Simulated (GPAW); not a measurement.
# Quasiparticle gap of HfSeS (1T multilayer) in GPAW, part 2 of 2

How does a plane-wave GW calculation on HfSeS (1T multilayer) run from the first input to the gap?

GPAW 26.7.0; LDA and many-body steps on it, plane waves. Known limits of the many-body steps: not at the basis limit; no spin-orbit coupling.

So far. Step 4 (Bands along the symmetry lines): The gap is 0.450 eV, as in the run before at this level. Step 5 (Empty states on the mesh, 9×9×1 mesh, 380 bands): On this mesh the gap is 0.470 eV.

### 6. Screening and self-energy, 9×9×1 mesh, 172 bands, screening to 48 eV

G0W0 replaces the xc potential by the self-energy, built once from these orbitals. Only a window of levels is corrected, while the sums run over the empty bands that the input names.

This step: G0W0 on LDA, plane waves, PAW.

run.py reads:

```python
import json
import numpy as np
from gpaw.mpi import world
from gpaw.response.g0w0 import G0W0

gw = G0W0('full.gpw',
    filename='gw',
    kpts=[0, 9],
    bands=(22, 26),
    ecut=48,
    nbands=172,
    truncation='2D',
    integrate_gamma='sphere',
    q0_correction=True,
    frequencies={'type': 'nonlinear', 'domega0': 0.15, 'omega2': 15.0},
    eta=0.1,
    nblocksmax=True)
gw.calculate()
res = {mode: {k: v for k, v in r.items() if k != 'sigma_eskwn'}
       for mode, r in gw.all_results.items()}

if world.rank == 0:
    with open('result.json', 'w') as f:
        json.dump(res, f, default=lambda x: x.tolist())
```

Started as:

```
> mpirun -n 8 gpaw python run.py
```

Numbers of over 12 decimals in the logs are rounded to 6 here.

The program printed:

```text
Using integrator: PointIntegrator
NonLinearFrequencyDescriptor(from 0.000 to 103.845 eV, 180 points)
Nonperiodic BCs:  [False False  True]
Using integrator: PointIntegrator
NonLinearFrequencyDescriptor(from 0.000 to 103.845 eV, 180 points)
Nonperiodic BCs:  [False False  True]
Applying analytical 2D correction to W:
    Evaluating Gamma point contribution to W on a 23x23x1 grid
  ___  _ _ _
 |   || | | |
 | | || | | |
 |__ ||_____|
 |___|

BZ k-points: Symmetries present (total): 6

  [... matrices ...]
81 k-points: 9 x 9 x 1 Monkhorst-Pack grid
12 k-points in the irreducible part of the Brillouin zone
       k-points in crystal coordinates                weights
   0:     0.00000000    0.00000000    0.00000000          1/81
   1:     0.11111111    0.00000000    0.00000000          6/81
   2:     0.22222222   -0.11111111    0.00000000          6/81
   3:     0.22222222    0.00000000    0.00000000          6/81
   4:     0.33333333   -0.11111111    0.00000000         12/81
   5:     0.33333333    0.00000000    0.00000000          6/81
   6:     0.33333333    0.33333333    0.00000000          2/81
   7:     0.44444444   -0.22222222    0.00000000          6/81
   8:     0.44444444   -0.11111111    0.00000000         12/81
   9:     0.44444444    0.00000000    0.00000000          6/81
          ...
  11:     0.44444444    0.44444444    0.00000000          6/81

Distributing spins, k-points and bands (1 x 2 x 4) over 1 process
Number of blocks: 8

Quasi particle states:
k-points (IBZ indices): [0, 9]
Band range: (22, 26)
  [... matrices ...]
Computational parameters:
Plane wave cut-off: 48 eV
Number of bands: 172
Coulomb cutoff: 2D
Broadening: 0.1 eV

fxc modes: GW
Kernel: RPA
Using full-frequency real axis integration
Summing all q:

Calculating screened Coulomb potential
2D Coulomb truncation
NonLinearFrequencyDescriptor(from 0.000 to 103.845 eV, 180 points)
Removing empty qpoint cache files...

Calculating chi0 body with:
    Ground state adapter containing:
    Number of spins: 1
    Number of kpoints: 81
    Number of irreducible kpoints: 12
    Number of completely occupied states: 24
    Number of partially occupied states: 24
    Occupied states memory: 11.865234375 M / cpu

    Linear response parametrization:
    q_c: [0.0, 0.0, 0.0]
    Number of frequency points: 180
    Planewave cutoff: 48.0
    Number of bands: 172
    Number of planewaves: 167
    Broadening (eta): 0.1
    comm.size: 8
    kncomm.size: 1
    blockcomm.size: 8

    Memory estimate of potentially large arrays:
        chi0_wGG: 9.574928 M / cpu
Integrating chi0 body.

Symmetries of q_c:
    Direct symmetries (Uq -> q): 6
    Indirect symmetries (TUq -> q): 6
In total 12 allowed symmetries.

  [... matrices ...]
12 groups of equivalent kpoints. 85.185185% reduction.

Integral kind: spectral function
Integrating chi0 head and wings.

Symmetries of q_c:
    Direct symmetries (Uq -> q): 6
    Indirect symmetries (TUq -> q): 6
In total 12 allowed symmetries.

  [... matrices ...]
12 groups of equivalent kpoints. 85.185185% reduction.

Integral kind: spectral function wings

Calculating chi0 body with:
    Ground state adapter containing:
    Number of spins: 1
    Number of kpoints: 81
    Number of irreducible kpoints: 12
    Number of completely occupied states: 24
    Number of partially occupied states: 24
[... the further q-points ...]

Results:
f:      Occupation numbers
eps:     KS-eigenvalues [eV]
vxc:     KS vxc [eV]
exx:     Exact exchange [eV]
sigma:   Self-energies [eV]
dsigma:  Self-energy derivatives
Z:       Renormalization factors
qp:      QP-energies [eV]

k-point 0 (0): (0.000, 0.000, 0.000)                GW
band       f     eps     vxc     exx   sigma  dsigma       Z      qp
                                                                   GW
  22   1.000   1.289 -16.357 -17.777   1.621  -0.342   0.745   1.439
  23   1.000   1.289 -16.357 -17.777   1.621  -0.342   0.745   1.439
  24   0.000   2.681 -16.408 -11.100  -3.633  -0.368   0.731   3.905
  25   0.000   2.681 -16.408 -11.100  -3.633  -0.368   0.731   3.905

k-point 1 (9): (0.444, 0.000, 0.000)                GW
band       f     eps     vxc     exx   sigma  dsigma       Z      qp
                                                                   GW
  22   1.000  -0.040 -15.615 -17.770   2.157  -0.376   0.727  -0.039
  23   1.000   0.143 -15.801 -17.889   2.105  -0.368   0.731   0.155
  24   0.000   1.759 -14.912 -10.450  -3.049  -0.350   0.741   2.805
  25   0.000   1.858 -15.110 -10.683  -3.016  -0.351   0.740   2.903
```

Wall time 7.5 min (8 MPI ranks of Arm Neoverse V1, shared host); peak memory 4.2 GiB; 51 min of CPU time.

Numbers from this step:

```
G0W0 gap on the points computed              : 1.366 eV
least direct G0W0 gap on the computed points : 2.466 eV
Z at the valence top                         : 0.7452
Z at the conduction bottom                   : 0.7405
starting gap on the mesh                     : 0.4702 eV
k of the valence top                         : 0, 0, 0
k of the conduction bottom                   : 0.4444, 0, 0
```

The gap on the mesh goes from 0.47 eV to 1.37 eV, a correction of +0.90 eV. The start differs from the 0.45 eV found before because the two sample other k points.

Limits: finite bands, cutoff and mesh; no spin-orbit coupling. v1 is the top filled band, c1 the lowest empty one. Levels before and after the correction, in eV, zero at the valence-band top of each column:

```tsv
	conduction bottom	valence top
Kohn-Sham	0.47	0.00
G0W0	1.37	0.00
```

```tsv
	level	energy (eV)
Kohn-Sham	Γ v2-v1	0.000
Kohn-Sham	Γ c1-c2	1.392
Kohn-Sham	(0.444 0 0) v2	-1.329
Kohn-Sham	(0.444 0 0) v1	-1.146
Kohn-Sham	(0.444 0 0) c1	0.470
Kohn-Sham	(0.444 0 0) c2	0.569
G0W0	Γ v2-v1	0.000
G0W0	Γ c1-c2	2.466
G0W0	(0.444 0 0) v2	-1.478
G0W0	(0.444 0 0) v1	-1.284
G0W0	(0.444 0 0) c1	1.366
G0W0	(0.444 0 0) c2	1.464
```

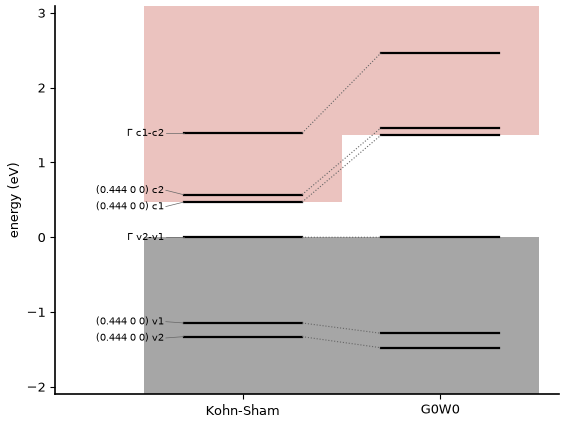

Levels before and after the correction. Shaded: valence and conduction bands.

### 7. Where the time went

Times are wall times on 8 MPI ranks of Arm Neoverse V1, shared host, good to a factor of about two.

```tsv
step	time	share	memory (GiB)
relaxation	5.5 min	28 %	2.5
ground state	27 s	2 %	1.5
bands along the symmetry lines	38 s	3 %	1.6
empty states on the mesh	5.4 min	28 %	14
screening and self-energy	7.5 min	38 %	4.2
```

### 8. What came out

| Quantity | Value |
| --- | --- |
| LDA gap | 0.45 eV, indirect |
| G0W0 gap on the mesh | 1.37 eV |
| G0W0 gap over the zone (rigid shift) | 1.35 eV |
| GW settings | 9×9×1 mesh, 172 bands, screening to 48 eV, full frequency, Hilbert transform |
| known limits | not at the basis limit; no spin-orbit coupling |

What this shows: G0W0 moves the gap on the mesh from 0.47 eV to 1.37 eV (+0.90 eV), with Z of 0.75 and 0.74 at the edges. The mesh misses the band edges by 0.02 eV in all; a rigid shift gives 1.35 eV for the zone. Only 2 of the mesh's irreducible points were corrected, so a valley elsewhere could overtake. Bands and cutoff are finite, so the gap is not at the basis limit. The miss can reach some tenths of an eV and take either sign; the mesh is an error of its own. These stock PAW sets were not made for GW; the filled d or f shell of Hf and Se lies in the frozen core, which bears on start and correction. In the G0W0 run levels were corrected at 2 k points alone, so a gap called «on the mesh» is the least over those, and an edge elsewhere would be missed. The many-body steps are scalar-relativistic: spin-orbit coupling is not in them.

[Paths, hosts, dates, memory and timing lines, banners, echoed tables and standing remarks are left out of the program output.]

[Logs are printed without paths, hosts, clocks, repeated set-up lines and the standing remarks that a program may print on its own settings, such as how far it seeks lower states.]

[Runs of the session that timed out or met a known fault of the program may be left out.]

[Hosts, paths, dates, database ids (printed as entryN), source tags and the programs' standing remarks are cut or masked in the printed files.]
